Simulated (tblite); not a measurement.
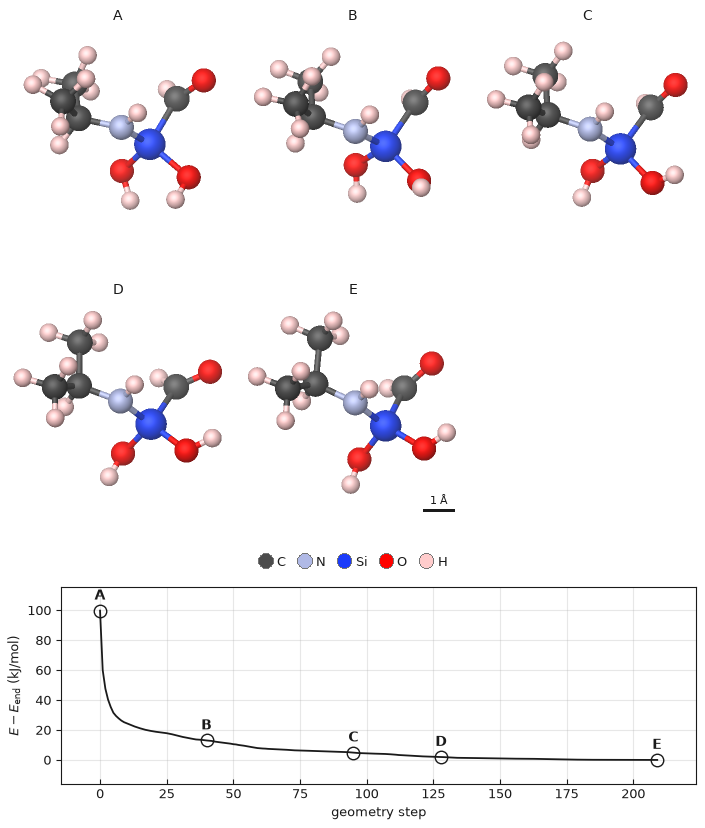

Frames of a relaxation of C$_{4}$H$_{11}$NO$_{3}$Si, marked on the history of the run. A ball-and-stick model, seen from a free direction.

These are results of GFN2-xTB geometry optimisation, gas phase (tblite), not measurements. 

Q: What happens along the run?

A: An H atom moves most after the best rigid fit: 1.77 Å. By element the largest moves are H 1.77 Å, O 1.04 Å, C 0.86 Å, Si 0.27 Å, N 0.08 Å. Some distances before and after: O–Si 1.726 → 1.626 Å, C–Si 1.857 → 1.921 Å, H–O 1.004 → 0.953 Å, C–H 1.128 → 1.087 Å. Among the angles between lasting bonds that change: Si–O–H 106.6° → 119.8°, O–Si–C 112.5° → 102.9°, N–C–H 114.9° → 106.5°. Among other motions, groups turn about O–Si by about 125°, O–Si by about 35°, C–N by about 35°. Over 209 geometry steps the energy falls by 99.8 kJ/mol. From step 0 to 40: an H atom moves most (0.66 Å), energy −86.7 kJ/mol. From step 40 to 95: an H atom moves most (0.75 Å), energy −8.10 kJ/mol. From step 95 to 128: an O atom moves most (0.71 Å), energy −2.95 kJ/mol. From step 128 to 209: an O atom moves most (0.51 Å), energy −1.97 kJ/mol.

The GFN2-xTB geometry optimisation behind this (20 atoms in its input) took 2.9 s on one thread of Arm Neoverse N1, with a peak memory of 0.18 GiB. The host was shared with other jobs.
